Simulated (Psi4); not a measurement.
# r2SCAN/cc-pVDZ run of C4H10O (2-methyl-1-propanol)

What is the energy change on altering one bond length of C4H10O (2-methyl-1-propanol) at r2SCAN/cc-pVDZ? 

The results are computed with Psi4 1.11.

2 further runs of the same task are left out: 2 set aside as unsound or not needed.

### Step 1. The structure to begin with

The species is C4H10O (15 atoms), meant as a singlet with charge 0. As SMILES, `CC(C)CO`. Geometry: relaxed at PBE0-D4/def2-TZVP. This is one conformer, not always the lowest.

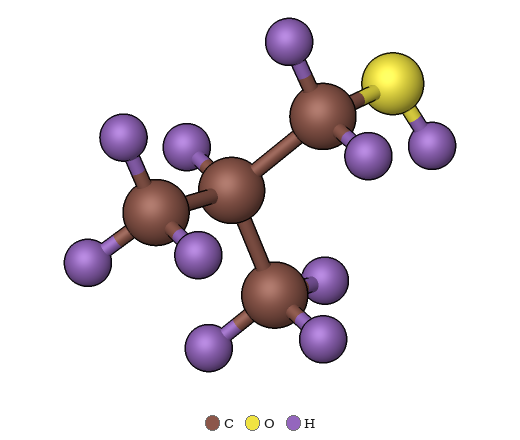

Viewed from a chosen angle; carbon brown, oxygen yellow, hydrogen purple.

### Step 2. The energy at r2SCAN/cc-pVDZ

input.dat reads:

```
memory 1600 MB

molecule molecule1 {
  0 1
  C
  C 1 1.521111
  C 2 1.520866 1 111.1498
  C 2 1.522392 3 109.68871 1 -123.81078
  O 4 1.410898 2 114.08075 3 -175.06232
  H 1 1.093431 2 111.96174 3 176.16588
  H 1 1.092588 6 106.92454 2 121.90997
  H 1 1.095582 7 107.5307 6 -116.11377
  H 2 1.096897 3 108.82982 4 -116.84533
  H 3 1.093141 2 111.49567 9 -59.50496
  H 3 1.094791 10 107.74272 2 121.93322
  H 3 1.092366 10 107.82337 11 115.78254
  H 4 1.093205 5 105.70448 2 -120.44666
  H 4 1.101707 13 107.11935 5 118.34682
  H 5 0.959883 4 108.41079 13 171.83812
  symmetry c1
}

set puream true
set e_convergence 1e-09
set d_convergence 1e-08
set scf_type pk
set dft_radial_points 99
set dft_spherical_points 590

result, w = energy("r2scan/cc-pVDZ", return_wfn=True)
oeprop(w, "QUADRUPOLE", "LOWDIN_CHARGES", "MAYER_INDICES", title="R2SCAN")
```

Run with:

```
$ psi4 input.dat output.dat -n 1
```

output.dat:

```text
[...]
  Running in c1 symmetry.
[...]
  Nuclear repulsion =  193.835856157199743
[...]
  Multiplicity = 1
[...]
  Nalpha       = 21
  Nbeta        = 21
[...]
    Number of basis functions: 120
[...]
   @RKS iter   1:  -233.00548456622755   -8.40857e-02   8.33248e-03 ADIIS/DIIS
[...]
   @RKS iter  12:  -233.53441122940100   -5.22959e-12   4.87579e-09 DIIS
[...]
    Orbital Energies [Eh]
    ---------------------
    Doubly Occupied:
       1A    -18.954242     2A    -10.081058     3A    -10.045181
       4A    -10.039118     5A    -10.036625     6A     -0.979288
       7A     -0.769210     8A     -0.656715     9A     -0.637148
      10A     -0.534740    11A     -0.477723    12A     -0.421381
      13A     -0.411193    14A     -0.395588    15A     -0.357861
      16A     -0.346839    17A     -0.335717    18A     -0.308403
      19A     -0.301309    20A     -0.279855    21A     -0.224502
[...]
  @RKS Final Energy:  -233.53441122940100
   => Energetics <=
    Nuclear Repulsion Energy =            193.8358561571997427
    One-Electron Energy =                -699.3788948192677708
    Two-Electron Energy =                 305.9725799216604400
    DFT Exchange-Correlation Energy =     -33.9639524889933853
    Empirical Dispersion Energy =           0.0000000000000000
    VV10 Nonlocal Energy =                  0.0000000000000000
    Total Energy =                       -233.5344112294010017
[...]
 Multipole Moments:
 ------------------------------------------------------------------------------------
     Multipole            Electronic (a.u.)      Nuclear  (a.u.)        Total (a.u.)
 ------------------------------------------------------------------------------------
 L = 1.  Multiply by 2.5417464519 to convert [e a0] to [Debye]
 Dipole X            :          1.2308546           -1.2386009           -0.0077463
 Dipole Y            :          4.2394872           -4.6625389           -0.4230517
 Dipole Z            :          1.1403681           -1.5353827           -0.3950146
 Magnitude           :                                                    0.5788517
 L = 2.  Multiply by 1.3450342976 to convert [e a0^2] to [Debye ang]
 Quadrupole XX       :       -102.7695420           78.3874403          -24.3821018
 Quadrupole XY       :        -88.0595858           87.9040910           -0.1554948
[...]
```

It took 1.7 min on 1 thread of Intel Xeon Platinum 8488C (Sapphire Rapids), shared host; peak memory 0.81 GiB.

### Step 3. The distorted shape, same level

c4h10o.in reads:

```
memory 1600 MB

molecule m {
  C     -1.661455    -0.981358     0.505148
  C     -0.422355    -0.764858    -0.350152
  C      0.361745    -2.057258    -0.517252
  C     -0.779355    -0.200958    -1.718452
  O     -1.414655     1.058042    -1.674352
  H     -2.199155    -0.047358     0.689848
  H     -1.398255    -1.395258     1.481448
  H     -2.349455    -1.684658     0.023148
  H      0.983900     0.863600     0.742600
  H      1.264445    -1.903758    -1.114352
  H     -0.243655    -2.819858    -1.017752
  H      0.665945    -2.461858     0.450748
  H      0.132745    -0.051858    -2.302352
  H     -1.396255    -0.934158    -2.262152
  H     -2.282955     0.945842    -1.280852
  units angstrom
  symmetry c1
}

set globals {
  reference rks
  puream true
  e_convergence 1e-09
  d_convergence 1e-08
  scf_type pk
  dft_radial_points 99
  dft_spherical_points 590
}

energy_value, wavefunction = energy('r2scan/cc-pVDZ', return_wfn=True)
oeprop(wavefunction, 'QUADRUPOLE', 'MAYER_INDICES', 'DIPOLE')
print_variables()
```

Run with:

```
$ psi4 -i c4h10o.in -o c4h10o.out -n 1
```

c4h10o.out:

```text
[...]
  Running in c1 symmetry.
[...]
  Nuclear repulsion =  189.948552709912803
[...]
  Multiplicity = 1
[...]
  Nalpha       = 21
  Nbeta        = 21
[...]
    Number of basis functions: 120
[...]
   @RKS iter   1:  -232.54026115468173    1.27858e-01   9.32385e-03 ADIIS/DIIS
[...]
   @RKS iter  14:  -233.37537039193595   -9.18021e-12   3.91848e-09 DIIS
[...]
    Orbital Energies [Eh]
    ---------------------
    Doubly Occupied:
       1A    -18.962907     2A    -10.109364     3A    -10.101125
       4A    -10.058894     5A    -10.055319     6A     -0.988683
       7A     -0.781097     8A     -0.673952     9A     -0.653232
      10A     -0.529166    11A     -0.477144    12A     -0.432544
      13A     -0.425634    14A     -0.404973    15A     -0.374390
      16A     -0.360696    17A     -0.349512    18A     -0.326289
      19A     -0.295367    20A     -0.237449    21A     -0.207685
[...]
  @RKS Final Energy:  -233.37537039193595
   => Energetics <=
    Nuclear Repulsion Energy =            189.9485527099128035
    One-Electron Energy =                -691.0027192309540851
    Two-Electron Energy =                 301.4228491466147943
    DFT Exchange-Correlation Energy =     -33.7440530175094651
    Empirical Dispersion Energy =           0.0000000000000000
    VV10 Nonlocal Energy =                  0.0000000000000000
    Total Energy =                       -233.3753703919359452
[...]
 Multipole Moments:
 ------------------------------------------------------------------------------------
     Multipole            Electronic (a.u.)      Nuclear  (a.u.)        Total (a.u.)
 ------------------------------------------------------------------------------------
 L = 1.  Multiply by 2.5417464519 to convert [e a0] to [Debye]
 Dipole X            :         -1.9365840            1.1338942           -0.8026898
 Dipole Y            :          2.6095129           -3.7380635           -1.1285506
 Dipole Z            :         -3.0107849            2.8277790           -0.1830059
 Magnitude           :                                                    1.3969354
 L = 2.  Multiply by 1.3450342976 to convert [e a0^2] to [Debye ang]
 Quadrupole XX       :       -147.0955477          123.1256831          -23.9698647
 Quadrupole XY       :         72.5434147          -74.7685957           -2.2251810
[...]
```

Wall time 2.1 min (1 thread of Intel Xeon Platinum 8488C (Sapphire Rapids), shared host); peak memory 0.8 GiB.

### Step 4. Outcome

At r2SCAN/cc-pVDZ:

```
                                                         quantity          value
                                        first shape: total energy  -233.53441 Eh
                                       first shape: dipole moment         1.47 D
                                         first shape: HOMO energy       -6.11 eV
                                         first shape: LUMO energy        1.42 eV
                                       first shape: HOMO–LUMO gap        7.53 eV
                                    distorted shape: total energy  -233.37537 Eh
                                   distorted shape: dipole moment         3.55 D
                                     distorted shape: HOMO energy       -5.65 eV
                                     distorted shape: LUMO energy       -3.21 eV
                                   distorted shape: HOMO–LUMO gap        2.44 eV
energy change with the C2–H9 bond stretched from 1.097 to 2.413 Å       4.328 eV
```

In words: One bond (distorted shape) is far stretched, which a spin-restricted single reference describes badly; a broken-symmetry solution may lie lower. With the C2–H9 bond stretched from 1.097 to 2.413 Å the energy rises by 4.33 eV (100 kcal/mol). The first shape isn't relaxed at this level, so the change isn't measured from a minimum. A restricted reference can't describe the breaking bond well at this length.
